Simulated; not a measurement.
# Is the response still linear at 0.3 V/Å? 1T-SbTeI 5 layers, AA

The dipole of a slab grows in proportion to a weak field along its normal. Does the weak-field slope carry to a strong field?

Set-up. Plane waves with PAW datasets (the program's set soft_2), PBE-D3(BJ); atoms held at their relaxed places, 18 Å of vacuum, dipole correction, cell area 15.60 Å², 12×12 k-points, smearing 0.02585 eV. Without field the slab has no gap over 0.05 eV.

```tsv
run	field (V/Å)	dipole (e·Å)
run 1	−0.05	0.01364
run 2	0.00	0.15603
run 3	0.05	0.29805
run 4	0.10	0.43969
run 5	0.30	?
```

Q: Estimate the withheld value from the rows shown.

A least-squares line through the 4 rows shown has slope 2.840340 and intercept 0.155844; no row lies more than 0.00019 e·Å off it. A perfect conductor with that slope would be 180.95 × 2.84034 / 15.60 = 32.95 Å thick. At 0.30 it gives 2.840340 × 0.30 + 0.155844 = 1.00795 e·Å, beyond the rows fitted. Rounding and scatter of the rows alone allow about ±0.00069 e·Å there.

The run itself gives 0.99798 e·Å: a miss of −0.00997 e·Å. That is 1.2 % of the induced dipole, a small departure from the straight line.

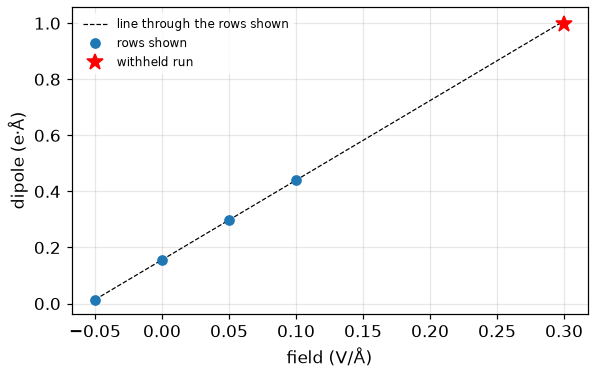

The fit and the withheld run.

**Limits.** Ions are held, so this is the electronic response. Of the series that stay linear within 1 %, this collection keeps about one in seven, and it keeps all that bend. With a small gap or none the response hangs on mesh and smearing, which were not varied here. Spin-orbit coupling is left out, which changes the bands of elements this heavy.

Measured cost of this study's runs, whether or not they are used above (PBE-D3(BJ), SbTeI, 15 atoms, k-mesh 12×12×1, cutoff 420 eV), all on 4 threads of Arm Neoverse V2, shared host:

| run | runs | wall time |
| --- | --- | --- |
| cell relaxation | 1 | 32 min |
| SCF, bands and DOS | 2 | 4.9 to 5.5 min each |
| SCF and bands | 4 | 5.1 to 5.5 min each |

[Logs are printed without paths, hosts, clocks, repeated set-up lines and the standing remarks that a program may print on its own settings, such as how far it seeks lower states.]
